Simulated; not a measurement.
# Simulated STM of Nb(100)-(2x1)-P, hollow site, part 2 of 3

Wanted: filled- and empty-state images of Nb(100)-(2x1)-P, hollow site.

Plane-wave DFT, PBE-D3(BJ), built-in PAW (the session's first sound run).

So far, work function, upper face (eV): step 2 (relaxing the slab) 4.43.

### Step 3. Images and spectra

This step: plane-wave DFT, PBE-D3(BJ), built-in PAW; Tersoff-Hamann images.

In the Tersoff-Hamann model the current follows the density of the states between the Fermi level and the bias, at the tip's place. That density is a faint tail, so the mesh is dense, empty bands are added and converged tightly, and narrow windows give the spectrum.

Input file input.yaml:

```yaml
crystal:
  lattice:
    - [6.6, 0.0, 0.0]
    - [0.0, 3.3, 0.0]
    - [0.0, 0.0, 25.0808321985]
  atoms:
    - { symbol: Nb, position: [0.0, 0.0, 0.3389042251] }
    - { symbol: Nb, position: [0.5, 0.0, 0.3389042251] }
    - { symbol: Nb, position: [0.25, 0.5, 0.4046915158] }
    - { symbol: Nb, position: [0.75, 0.5, 0.4046915158] }
    - { symbol: Nb, position: [-0.0012465113, 0.0, 0.4693652131] }
    - { symbol: Nb, position: [0.5012465113, 0.0, 0.4693652131] }
    - { symbol: Nb, position: [0.25, 0.5, 0.5328184949] }
    - { symbol: Nb, position: [0.75, 0.5, 0.5364837804] }
    - { symbol: Nb, position: [-0.0001819054, 0.0, 0.5989104252] }
    - { symbol: Nb, position: [0.5001819054, 0.0, 0.5989104252] }
    - { symbol: P, position: [0.25, 0.5, 0.6374032669] }
kpoints:
  mp_grid: { grid: [10, 18, 1] }
hamiltonian:
  xc: pbe
  dispersion: d3bj
scf:
  occupations: { method: fermi_dirac, width: 0.05 }
  convergence: { dr2_threshold: 1.0e-09 }
  n_extra_bands: 23
efield:
  axis: 3
  dipole_correction: true
  ramp_position: 0.97
  ramp_width: 0.06
output:
  band_densities:
    - { e_range: [-0.3, 0] }
    - { e_range: [-1.0, 0] }
    - { e_range: [-2.0, 0] }
    - { e_range: [0, 0.3] }
    - { e_range: [0, 1.0] }
    - { e_range: [0, 2.0] }
    - { e_range: [-2.0, -1.8] }
    - { e_range: [-1.8, -1.6] }
    - { e_range: [-1.6, -1.4] }
    - { e_range: [-1.4, -1.2] }
    - { e_range: [-1.2, -1.0] }
    - { e_range: [-1.0, -0.8] }
    - { e_range: [-0.8, -0.6] }
    - { e_range: [-0.6, -0.4] }
    - { e_range: [-0.4, -0.2] }
    - { e_range: [-0.2, 0.0] }
    - { e_range: [0.0, 0.2] }
    - { e_range: [0.2, 0.4] }
    - { e_range: [0.4, 0.6] }
    - { e_range: [0.6, 0.8] }
    - { e_range: [0.8, 1.0] }
    - { e_range: [1.0, 1.2] }
    - { e_range: [1.2, 1.4] }
    - { e_range: [1.4, 1.6] }
    - { e_range: [1.6, 1.8] }
    - { e_range: [1.8, 2.0] }
  band_residual_tolerance: 0.0001
  dos: { projected: true, e_range: [-5, 4] }
  write_potential: true
  write_density: true
  volumetric_format: npy
```

Started as:

```console
> dft run input.yaml --threads 4 --pin off --max-ram 6144MiB --backend cpu --events-out ev --progress --plain --runs-dir out
```

Numbers of over 12 decimals in the logs are rounded to 6 here.

Output:

```text
[...]
Crystal: 11 atoms, lattice volume = 546.261 Å³
Basis set: ecut = 420 eV, 10735 PW (Γ)
Bands: 91, of which v1, the nominal top of the filled ones, is band 68 counted from 1 (67 counted from 0)
Symmetry: 4 space group operations
[...]
k-points: 60 of 180
[...]
SCF iter   1: F=—  HF=-46280.946123 eV  |F-HF|=—  |Δ(HF+E_count)|=         —  Δρ=8.08e-3  dr2=6.45e0  ethr=1.77e-3  p=-0.102 e·Å  D=-3.38e-2 V/Å  ΔV_dip=0.85 eV  dr2_dipole=1.28e0  V_vac-E_F(+/−)=4.85/4.01 eV  ⟨swp⟩=8.9  Hψ=25416  notcnv=0  defer=213
[...]
SCF iter  11: F=-46280.778118 eV  HF=-46280.778118 eV  |F-HF|=3.49e-10  |Δ(HF+E_count)|=   9.69e-9  Δρ=2.95e-7  dr2=9.55e-10  ethr=1.00e-12  p=-0.085 e·Å  D=-2.82e-2 V/Å  ΔV_dip=0.71 eV  dr2_dipole=3.45e-11  V_vac-E_F(+/−)=4.45/3.74 eV  ⟨swp⟩=17.9  Hψ=27592  notcnv=0
SCF 1 converged in 11 iterations: F = -46280.778118 eV  dr2 = 9.55e-10
[...]
NSCF: frozen V_eff on 1 k-points
efield: sawtooth ramp at fractional position 0.9700 (kept from the solve that this one continues, or follows in the run), width 0.0600; the density the first Hamiltonian is built on has a dipole p = -0.085 e·Å; the dipole correction subtracts the counter field D = -2.82e-2 V/Å, which shifts the + side's vacuum level by +0.71 eV against the − side's; the planar-averaged density in the ramp window peaks in size at 6.2e-7 e/Å³
WARN: The output density's exchange-correlation potential varies sharply where the density is thin. Do not read a vacuum level from v_tot or v_xc, or from such a field of the output density. On a cell that repeats whose density bears no net charge and no dipole along the vacuum's axis use v_es (v_loc + v_h of the components); under efield.dipole_correction with no amplitude use v_es + v_field, which holds any externa [...]
SCF converged after 11 iterations
Free energy (F): -46280.778118 eV
[...]
Internal energy: -46280.673542 eV  (E = F + TS)
E sigma→0 (E₀):  -46280.725830 eV
Entropy (-TS):   -0.104576 eV (-9.507 meV/atom)
Fermi energy:    3.658724 eV
Dipole field:    D = -0.028233 V/Å  (p = -0.085232 e·Å, saw-weighted, corrected)
Work function:   Φ+ = 4.4492 eV   Φ− = 3.7411 eV
[...]
--- Band table (eV; the first three rows and the last of 60) ---
  k-point 0: bands = [... 64 lower, 3.7671, 3.8700, 3.8710, 3.9159, 3.9818, 4.0276, 4.0961, 4.1028, ... 19 higher]
  k-point 1: bands = [... 64 lower, 3.7615, 3.7979, 3.8136, 3.8890, 3.9153, 4.0311, 4.0861, 4.2061, ... 19 higher]
  k-point 2: bands = [... 64 lower, 3.5789, 3.6343, 3.7300, 3.8009, 4.0458, 4.0645, 4.1885, 4.2893, ... 19 higher]
  k-point 59: bands = [... 64 lower, 3.1145, 3.2003, 3.2733, 3.6470, 3.8349, 3.9047, 3.9529, 4.1890, ... 19 higher]
--- Band densities, each state counted as filled ---
  window                                       electrons  max residual (eV)  cut levels
  e_range: [-0.3, 0]                            3.666667             5.3e-6           0
  e_range: [-1, 0]                             13.877778             5.3e-6           0
  e_range: [-2, 0]                             29.500000             5.3e-6           0
  e_range: [0, 0.3]                             3.944444             2.5e-5           0
  e_range: [0, 1]                              11.588889             4.7e-5           0
  e_range: [0, 2]                              22.533333             4.7e-5           0
  e_range: [-2, -1.8]                           2.655556             2.4e-6           0
  e_range: [-1.8, -1.6]                         3.122222             2.5e-6           0
  e_range: [-1.6, -1.4]                         3.500000             2.5e-6           0
  e_range: [-1.4, -1.2]                         3.255556             2.6e-6           0
  e_range: [-1.2, -1]                           3.088889             2.5e-6           0
  e_range: [-1, -0.8]                           2.844444             2.3e-6           0
  e_range: [-0.8, -0.6]                         3.322222             2.5e-6           0
  e_range: [-0.6, -0.4]                         2.622222             2.7e-6           0
  e_range: [-0.4, -0.2]                         2.577778             2.4e-6           0
  e_range: [-0.2, 0]                            2.511111             5.3e-6           0
  e_range: [0, 0.2]                             2.777778             2.0e-5           0
  e_range: [0.2, 0.4]                           2.477778             2.7e-5           0
  e_range: [0.4, 0.6]                           2.911111             4.5e-5           0
  e_range: [0.6, 0.8]                           2.011111             4.7e-5           0
  e_range: [0.8, 1]                             1.411111             4.2e-5           0
  e_range: [1, 1.2]                             1.455556             3.3e-5           0
  e_range: [1.2, 1.4]                           1.733333             3.5e-5           0
  e_range: [1.4, 1.6]                           2.833333             3.7e-5           0
  e_range: [1.6, 1.8]                           2.388889             3.8e-5           0
  e_range: [1.8, 2]                             2.533333             4.4e-5           0
```

Wall time 4 min (4 threads of Arm Neoverse N1, shared host); peak memory 3.4 GiB; 16 min of CPU time.

This step gave:

| Property | Result |
| --- | --- |
| energy at zero smearing | -46280.7258 eV |
| work function, upper face | 4.449 eV |
| work function, lower face | 3.741 eV |
| dipole along the normal | -0.08523 e·Å |
| decay constant at -0.3 V | 1.219 Å⁻¹ |
| decay constant at -1 V | 1.218 Å⁻¹ |
| decay constant at -2 V | 1.251 Å⁻¹ |
| decay constant at +0.3 V | 1.132 Å⁻¹ |
| decay constant at +1 V | 1.061 Å⁻¹ |
| decay constant at +2 V | 1.028 Å⁻¹ |
| step between the vacuum levels | 0.7081 eV |

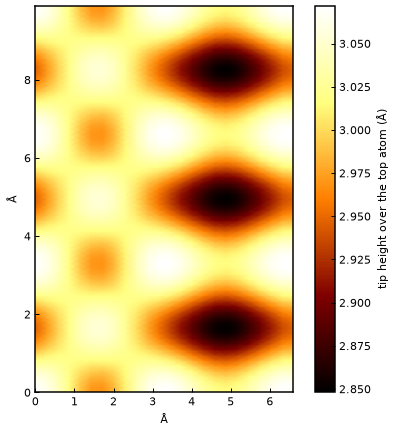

Tip height over the top atom over a1 and a2. Constant current at the density 5.087e-04 e/Å^3, sample bias +2 V. The cell is repeated, with its origin at the lower left corner.

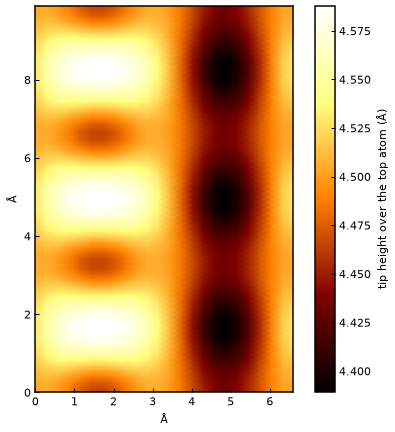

Tip height over the top atom over a1 and a2. Constant current at the density 4.216e-07 e/Å^3, sample bias -0.3 V. The cell is repeated, with its origin at the lower left corner.

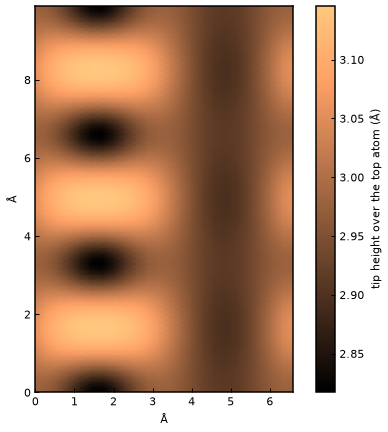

Tip height over the top atom over a1 and a2. Constant current at the density 7.592e-05 e/Å^3, sample bias -1 V. The cell is repeated, with its origin at the lower left corner.

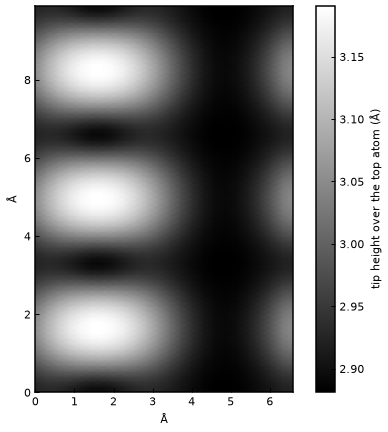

Tip height over the top atom over a1 and a2. Constant current at the density 1.239e-04 e/Å^3, sample bias -2 V. The cell is repeated, with its origin at the lower left corner.

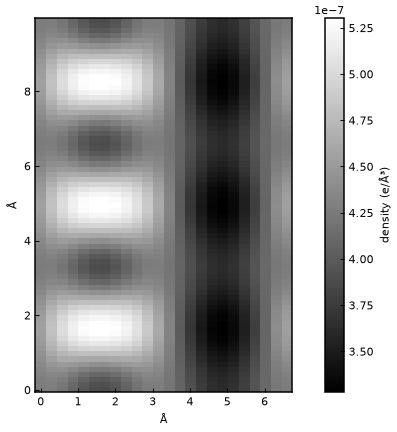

Density over a1 and a2. Constant height 4.5 Å over the top atom, sample bias -0.3 V. The cell is repeated, with its origin at the lower left corner.

The local density of states 4 A over the top atom by energy, zero at the Fermi level; values in e/(Å³ eV):

```csv
energy (eV),mean over the cell,over P (atom 11),over Nb (atom 9)
-1.90,2.5e-6,5.9e-6,1.6e-6
-1.70,3.0e-6,5.5e-6,2.1e-6
-1.50,2.7e-6,4.2e-6,2.2e-6
-1.30,3.0e-6,4.7e-6,2.5e-6
-1.10,6.1e-6,7.3e-6,5.6e-6
-0.90,6.5e-6,8.0e-6,6.1e-6
-0.70,7.1e-6,8.5e-6,7.1e-6
-0.50,9.3e-6,7.3e-6,9.5e-6
-0.30,5.0e-6,6.1e-6,5.1e-6
-0.10,5.5e-6,7.6e-6,5.5e-6
0.10,4.5e-6,5.5e-6,4.5e-6
0.30,1.0e-5,1.2e-5,1.0e-5
0.50,3.2e-5,2.1e-5,3.3e-5
0.70,3.2e-5,3.2e-5,3.2e-5
0.90,1.1e-5,2.4e-5,8.9e-6
1.10,1.7e-5,2.2e-5,1.7e-5
1.30,3.5e-5,2.5e-5,3.9e-5
1.50,7.7e-5,7.5e-5,8.7e-5
1.70,5.2e-5,5.6e-5,5.8e-5
1.90,5.8e-5,4.7e-5,7.2e-5
```

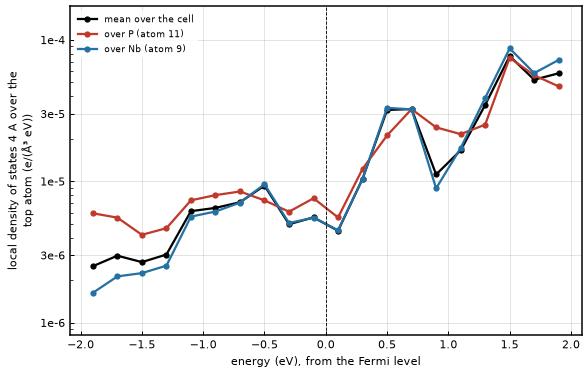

Local density of states 4 A over the top atom against energy.

States from -0.3 to 0 eV. Planar mean of the window's density against height over the top atom:

```csv
height over the top atom (Å),planar mean of the window's density (e/Å³)
1.50,6.4e-4
1.75,3.5e-4
2.00,1.9e-4
2.25,1.0e-4
2.50,5.6e-5
2.75,3.0e-5
3.00,1.6e-5
3.25,8.9e-6
3.50,4.8e-6
3.75,2.6e-6
4.00,1.4e-6
4.25,7.7e-7
4.50,4.2e-7
4.75,2.3e-7
5.00,1.3e-7
5.25,6.9e-8
5.50,3.8e-8
5.75,2.1e-8
6.00,1.1e-8
6.25,6.3e-9
6.50,3.5e-9
6.75,2.0e-9
7.00,1.2e-9
7.25,7.4e-10
```

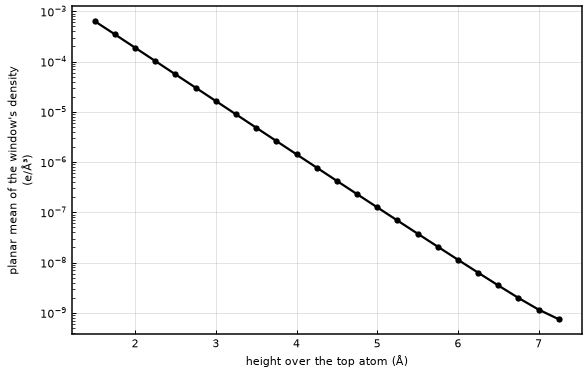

Planar mean of the window's density against height over the top atom.

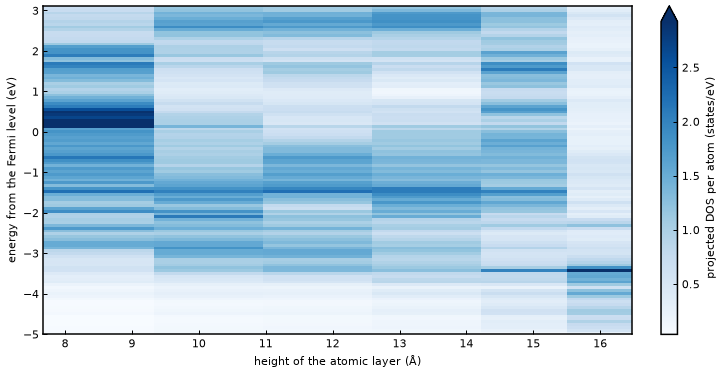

Projected DOS per atom over height of the atomic layer and energy from the Fermi level. Layers: Nb2 Nb2 Nb2 Nb2 Nb2 P from below.

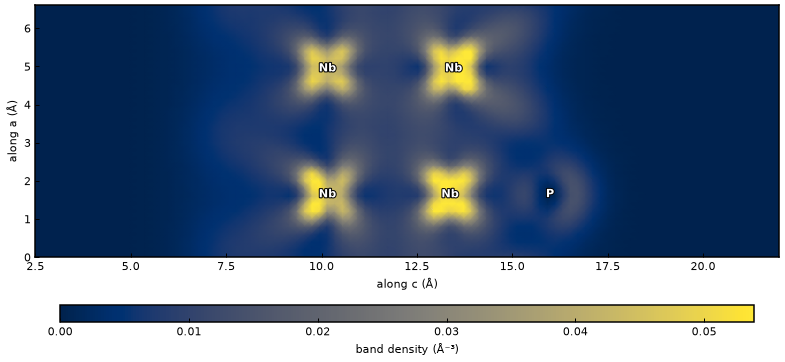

Band density in the ca plane at fractional y = 0.500, with atoms of Nb and P within 0.2 Å of it. The far vacuum is left out of the map.

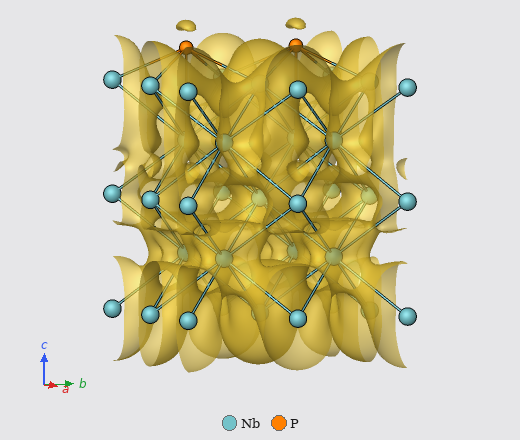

Surface of band density = 0.014 Å⁻³, which holds about 70 % of the integral of its size. 1×2×1 cells are drawn.

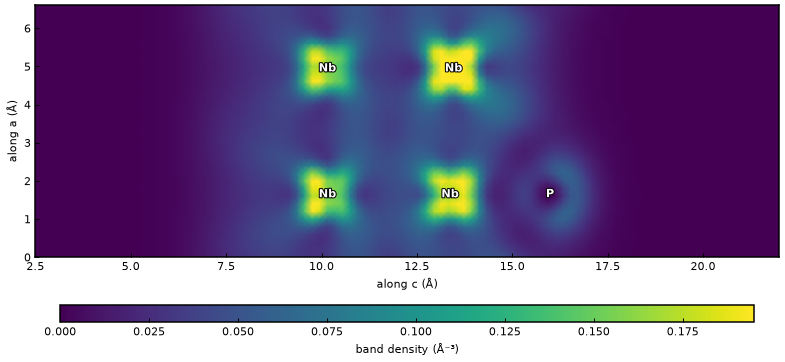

Band density in the ca plane at fractional y = 0.500, with atoms of Nb and P within 0.2 Å of it. The far vacuum is left out of the map.

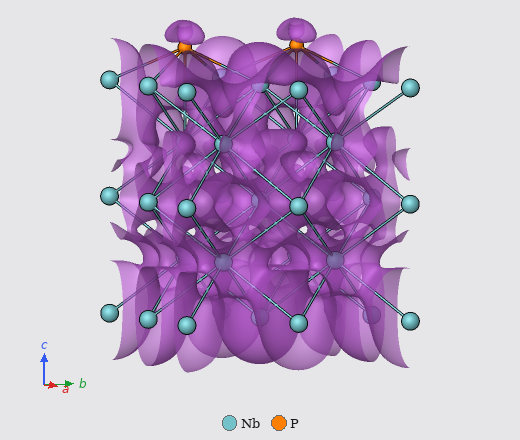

Surface of band density = 0.053 Å⁻³, which holds about 70 % of the integral of its size. 1×2×1 cells are drawn.

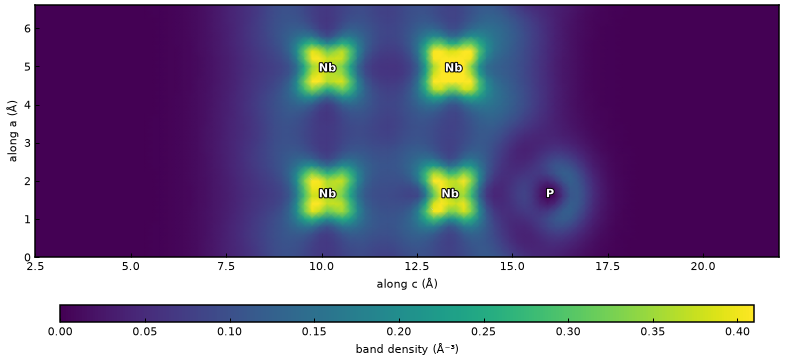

Band density in the ca plane at fractional y = 0.500, with atoms of Nb and P within 0.2 Å of it. The far vacuum is left out of the map.

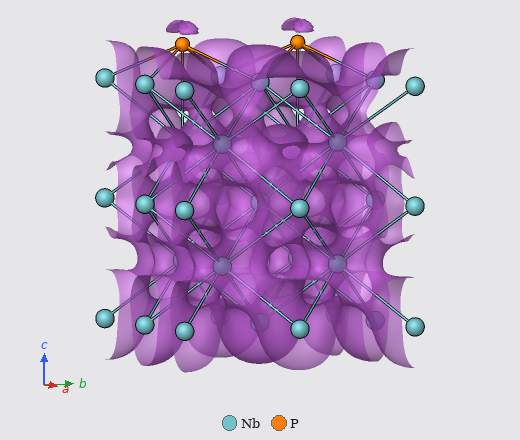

Surface of band density = 0.12 Å⁻³, which holds about 70 % of the integral of its size. 1×2×1 cells are drawn.

By hand: a state at energy E under a flat barrier decays with κ = 0.512 √(barrier in eV) Å⁻¹. For the window at +0.3 V the mean barrier is 4.45 − (+0.15) = 4.30 eV, so κ = 1.06 Å⁻¹ for states at the zone centre; the fit gives 1.13 Å⁻¹. It is larger, as for states with momentum along the surface, which decay faster.

Over the biases and setpoints the corrugation runs from 0.082 to 0.51 Å.

### Step 4. Varying the input

A run with a changed input: it repeats the earlier run that gave the images with kpoints.mp_grid.grid from [10, 18, 1] to [3, 5, 1]; its output block differs too.

input.yaml, the sections that differ from step 3:

```yaml
kpoints:
  mp_grid: { grid: [3, 5, 1] }
output:
  band_densities: [{ e_range: [-1.0, 0] }, { e_range: [0, 1.0] }]
  write_potential: true
  write_density: true
  volumetric_format: npy
# crystal, hamiltonian, scf, efield: as in step 3
```

Output:

```text
[...]
Crystal: 11 atoms, lattice volume = 546.261 Å³
Basis set: ecut = 420 eV, 10735 PW (Γ)
Bands: 91, of which v1, the nominal top of the filled ones, is band 68 counted from 1 (67 counted from 0)
Symmetry: 4 space group operations
[...]
k-points: 6 of 15
[...]
SCF iter   1: F=—  HF=-46280.998729 eV  |F-HF|=—  |Δ(HF+E_count)|=         —  Δρ=7.27e-3  dr2=5.25e0  ethr=1.77e-3  p=-0.102 e·Å  D=-3.38e-2 V/Å  ΔV_dip=0.85 eV  dr2_dipole=1.15e0  V_vac-E_F(+/−)=4.80/3.95 eV  ⟨swp⟩=9.7  Hψ=2671  notcnv=0  defer=11
[...]
SCF iter  13: F=-46280.859097 eV  HF=-46280.859097 eV  |F-HF|=3.20e-10  |Δ(HF+E_count)|=  3.64e-10  Δρ=5.87e-8  dr2=6.29e-11  ethr=1.00e-12  p=-0.089 e·Å  D=-2.95e-2 V/Å  ΔV_dip=0.74 eV  dr2_dipole=4.07e-13  V_vac-E_F(+/−)=4.44/3.70 eV  ⟨swp⟩=14.2  Hψ=1722  notcnv=0
SCF 1 converged in 13 iterations: F = -46280.859097 eV  dr2 = 6.29e-11
[...]
SCF converged after 13 iterations
Free energy (F): -46280.859097 eV
[...]
Internal energy: -46280.774552 eV  (E = F + TS)
E sigma→0 (E₀):  -46280.816825 eV
Entropy (-TS):   -0.084545 eV (-7.686 meV/atom)
Fermi energy:    3.685289 eV
Dipole field:    D = -0.029515 V/Å  (p = -0.089100 e·Å, saw-weighted, corrected)
Work function:   Φ+ = 4.4431 eV   Φ− = 3.7028 eV
[...]
--- Band table (eV; the first three rows and the last of 6) ---
  k-point 0: bands = [... 64 lower, 3.7680, 3.8600, 3.8631, 3.9062, 3.9704, 4.0153, 4.0916, 4.0955, ... 19 higher]
  k-point 1: bands = [... 64 lower, 3.2762, 3.3999, 3.6768, 3.7569, 3.8746, 3.9507, 4.0057, 4.4109, ... 19 higher]
  k-point 2: bands = [... 64 lower, 3.2559, 3.4574, 3.5902, 3.9123, 4.0156, 4.1089, 4.6043, 4.6212, ... 19 higher]
  k-point 5: bands = [... 64 lower, 3.0987, 3.2174, 3.2527, 3.3938, 3.7463, 4.0074, 4.1883, 4.4323, ... 19 higher]
--- Band densities, each state counted as filled ---
  window                                       electrons  max residual (eV)  cut levels
  e_range: [-1, 0]                             13.200000             3.3e-6           0
  e_range: [0, 1]                              12.133333             1.1e-4           0
```

Run time: 23 s. Hardware: 4 threads; peak memory 1.3 GiB.

```csv
quantity,this run,earlier run,difference
"work function, upper face (eV)",4.443,4.449,-0.0062
"work function, lower face (eV)",3.703,3.741,-0.038
dipole along the normal (e·Å),-0.08910,-0.08523,-0.0039
decay constant at -1 V (Å⁻¹),1.210,1.218,-0.0080
"corrugation at -1 V, setpoint from 3 Å (Å)",0.3475,0.3351,0.012
decay constant at +1 V (Å⁻¹),1.053,1.061,-0.0075
"corrugation at +1 V, setpoint from 3 Å (Å)",0.2452,0.2604,-0.015
```

What moves beyond 0.01 in its unit (for the dipole 0.5 % and 5e-5 e·Å, for corrugations under 0.1 Å a tenth of their size): dipole along the normal (-0.00387 e·Å), work function, lower face (-0.0383 eV), corrugation at +1 V, setpoint from 3 Å (-0.0152 Å) and corrugation at -1 V, setpoint from 3 Å (+0.0124 Å).

The change shows in the results, which are not taken further.

(Continued in part 3 of 3.)

[Logs are printed without paths, hosts, clocks, repeated set-up lines and the standing remarks that a program may print on its own settings, such as how far it seeks lower states.]

[Hosts, paths, dates, database ids (printed as entryN), source tags and the programs' standing remarks are cut or masked in the printed files.]
